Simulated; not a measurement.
# Charge states of Ca_Ga in GaP

Ca on a Ga site (Ca_Ga) in GaP (F4̄3m), in a supercell of 64 atoms. The total energies were computed with PBE. Formation energies are given with chemical potentials of the pure elements. For Ga that is the Ga-rich limit. Other conditions shift all charge states alike, by an amount that depends on the compounds of Ca too. Each straight piece belongs to one charge state, whose charge is the slope; dots mark the transition levels.

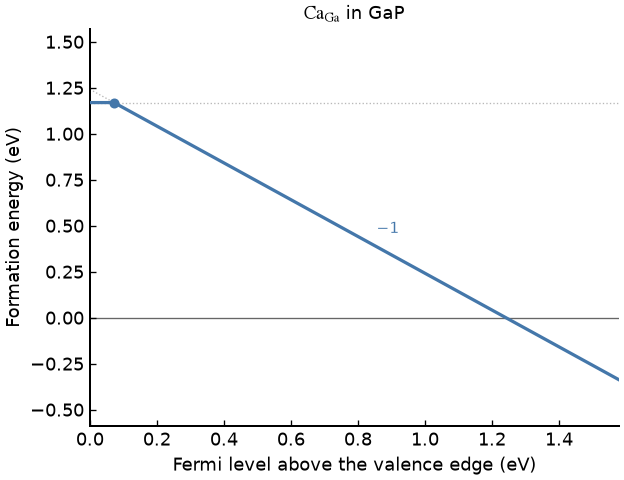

## Exercises

1. Which charge state is the lowest with the Fermi level 0.3 eV above the valence edge, and what does the defect cost there?
2. Where is the level ε(0/−1)?
3. Does it act as a donor or an acceptor when the Fermi level is in the middle of the gap?

## Answers

1. −1, at 0.94 eV.
2. 0.07 eV above the valence edge, which is 1.51 eV below the conduction edge.
3. As an acceptor: it is negatively charged.

Levels within about 0.2 eV of a band edge can't be told from shallow ones in a cell of 64 atoms. Where a line runs below zero the crystal would take up the defect until the Fermi level has moved. Charge states from 0 to −1 were run. The corrections for finite cell size reach 0.09 eV. PBE gives a gap of 1.58 eV, probably less than the measured one, and it can misplace deep levels by several tenths of an eV. The chemical potential of Ca is that of the pure element; where a compound with the host's elements holds it more firmly, the true limit is lower, which raises all these energies alike and leaves the levels alone.

Wall times in the study that this comes from, which may hold more runs than are used here, all on 4 threads of Arm Neoverse V1, shared host:

| run | level | formula | atoms | charge | k-mesh | cutoff | runs | wall time |
| --- | --- | --- | --- | --- | --- | --- | --- | --- |
| relaxation of atoms | PBE, spin-polarised | CaGa31P32 | 64 | 0 | 1×1×1 | 420 eV | 1 | 3.4 min |
| relaxation of atoms | PBE | CaGa31P32 | 64 | -1 | 1×1×1 | 420 eV | 1 | 60 s |
| SCF | PBE | GaP | 8 in the unit cell | 0 | 1×1×1 | 420 eV | 1 | 23 s |
| SCF and bands | PBE | GaP | 2 | 0 | 9×9×9 | 420 eV | 2 | 1.5 to 1.6 s each |
| SCF and fields at the nuclei, from a saved state | PBE, spin-polarised | CaGa31P32 | 64 | 0 | 2×2×2 | 420 eV | 1 | 8.1 min |
| SCF, from a saved state | PBE | CaGa31P32 | 64 | -1 | 2×2×2 | 420 eV | 1 | 3.3 min |
| SCF, from a saved state | PBE, spin-polarised | CaGa31P32 | 64 | 0 | 2×2×2 | 420 eV | 1 | 7.6 min |
| SCF | PBE | GaP | 64 | 0 | 2×2×2 | 420 eV | 1 | 49 s |
| place-levels (post-processing) | PBE | CaGa31P32 | 64 | 0 | – | – | 1 | 0.25 s |

Each time is that of one step. Some steps read the files of earlier runs, which need not all be listed here.
